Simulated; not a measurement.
**AlF₂H: density, localisation and related maps**

```csv
atom,x (Å),y (Å),z (Å)
Al,0.0000,0.0000,0.0013
H,0.0000,0.0000,1.5670
F,1.4111,0.0000,-0.8492
F,-1.4111,0.0000,-0.8492
```

Theory: RKS B3LYP-D4/6-31G*.

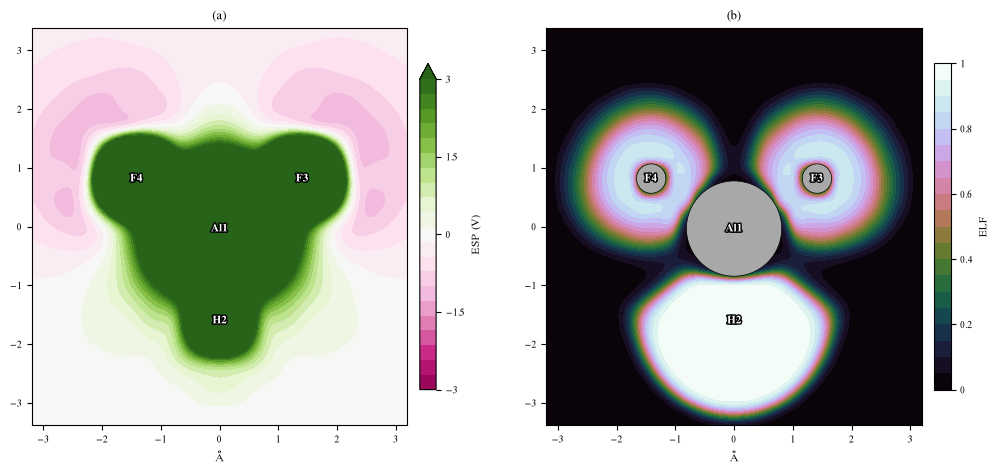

Figure 1. (a) molecular electrostatic potential; (b) ELF on the molecular plane. Grey discs cover the atomic cores in the ELF map.

### What does the map show?

The plane passes through Al, H and F nuclei. Al–F (1.65 Å): the ELF peaks at about 0.85 in the valence shell of F, 0.6 Å from its nucleus, and is about 0.35 at the midpoint. Al–H (1.57 Å): the ELF climbs to about 1 towards the hydrogen. The ELF also peaks beside F4 and F3, away from the bonds: lone-pair regions. In this plane, outside the dense part of the molecule, the potential is most negative (−1.2 V) near F3 and F4.

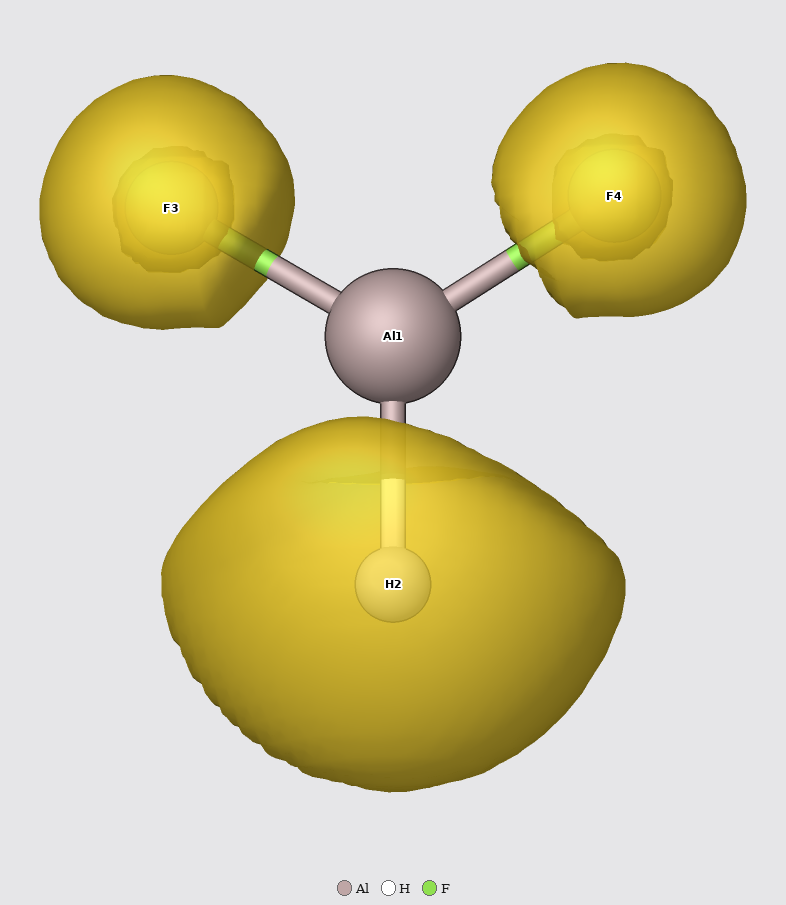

Figure 2. Isosurface of the ELF at 0.75 (yellow), seen at a tilt. Only the valence region is drawn (cores and ρ < 0.01 e/Å³ removed).

### Where are the electrons localised?

At this value the surface marks out one region around a hydrogen nucleus and two regions wrapped around F (the valence shell of each).

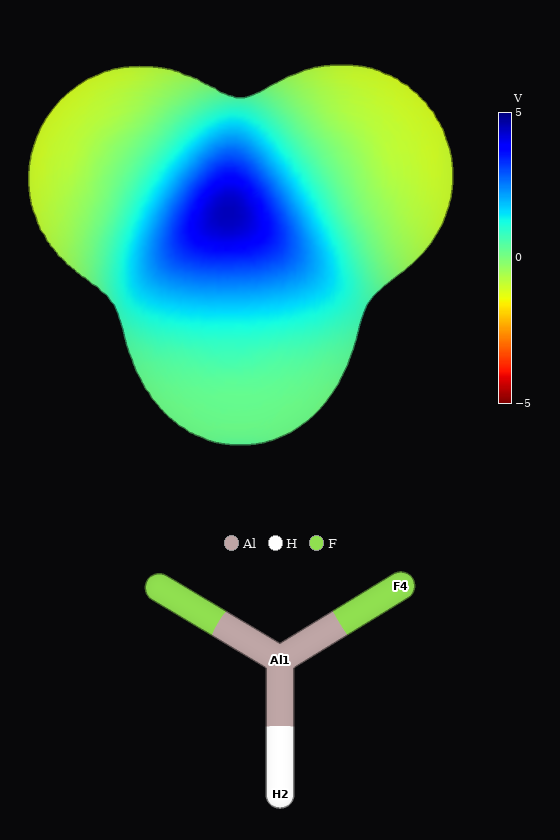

Figure 3. The electrostatic potential painted on the density surface at 0.002 e/bohr³, seen across its widest extent; red is negative and blue positive. The bare structure is drawn below in the same view.

### Which sites attract a positive test charge, and which a negative one?

A positive charge is drawn to the negative regions and a negative charge to the positive ones. The most negative region (about −1.1 V, or −25 kcal/mol for a unit charge) lies over F3 and F4, the most positive (about +4.4 V, or +101 kcal/mol for a unit charge) over Al1.

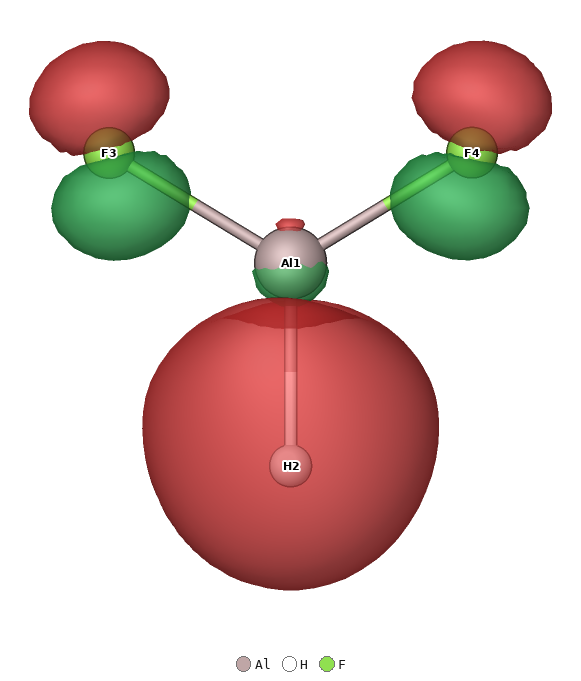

Figure 4. One frontier orbital at ±0.15 Å⁻³ᐟ² (green and red are the two phases), seen at a tilt.

### Which orbital is it: HOMO or LUMO?

The HOMO, at −9.69 eV. Its weight (Hirshfeld) is mainly on H2 (about 45 %), Al1 (about 30 %), F3 (about 10 %) and F4 (about 10 %); it is symmetric in the molecular plane (an in-plane orbital: σ, lone-pair or in-plane π type).

Run time: the B3LYP-D4/6-31G* relaxation behind this (4 atoms in its input) took 4.8 s on one thread of Arm Neoverse V2, with a peak memory of 0.1 GiB. The command was `dft run input.yaml --threads 1 --pin off --max-ram 2048MiB --backend cpu --events-out ev --progress --plain --runs-dir out`. The host was shared, and the program was a development build.
